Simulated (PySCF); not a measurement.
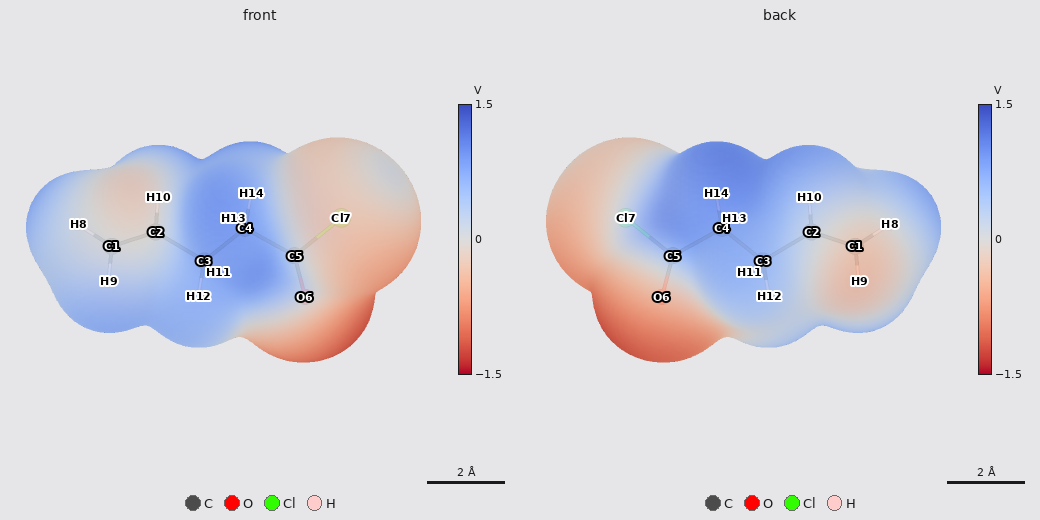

C5H7ClO. The electrostatic potential painted on the density surface at 0.001 e/bohr³, seen from the front and from behind; the colour scale runs from red (negative) to blue (positive).

Geometry: GFN2-xTB.

Level of theory: PBE0/pcSseg-1, SCF density, gas phase, non-relativistic in PySCF 2.14.0.

```yaml
atoms:
  - { symbol: C, position_ang: [2.4953, 0.2165, 0.1847] }
  - { symbol: C, position_ang: [1.4147, -0.4657, -0.1423] }
  - { symbol: C, position_ang: [0.1208, 0.1500, -0.5726] }
  - { symbol: C, position_ang: [-1.0146, -0.2634, 0.3703] }
  - { symbol: C, position_ang: [-2.3233, 0.3003, -0.0655] }
  - { symbol: O, position_ang: [-2.5668, 0.9752, -1.0054] }
  - { symbol: Cl, position_ang: [-3.6338, -0.1682, 1.0447] }
  - { symbol: H, position_ang: [3.4068, -0.2699, 0.4867] }
  - { symbol: H, position_ang: [2.5167, 1.2934, 0.1550] }
  - { symbol: H, position_ang: [1.4199, -1.5475, -0.1055] }
  - { symbol: H, position_ang: [-0.1252, -0.1833, -1.5842] }
  - { symbol: H, position_ang: [0.2052, 1.2372, -0.5885] }
  - { symbol: H, position_ang: [-0.8098, 0.0767, 1.3883] }
  - { symbol: H, position_ang: [-1.1064, -1.3518, 0.4119] }
```

Describe the electrostatic potential map.

Answer. The most negative region (about −1.2 V) lies over O6, the most positive (about +1.1 V) over H14. O6 is a likely acceptor of a hydrogen bond.

How polar is the molecule by this calculation?

Answer. Its dipole moment is 2.80 D.

Timing: the PBE0/pcSseg-1 NMR shielding run behind this (14 atoms in its input) took 33 s on one thread of AMD EPYC 7R43, with a peak memory of 0.73 GiB. The host was shared with other jobs, which can slow a run.
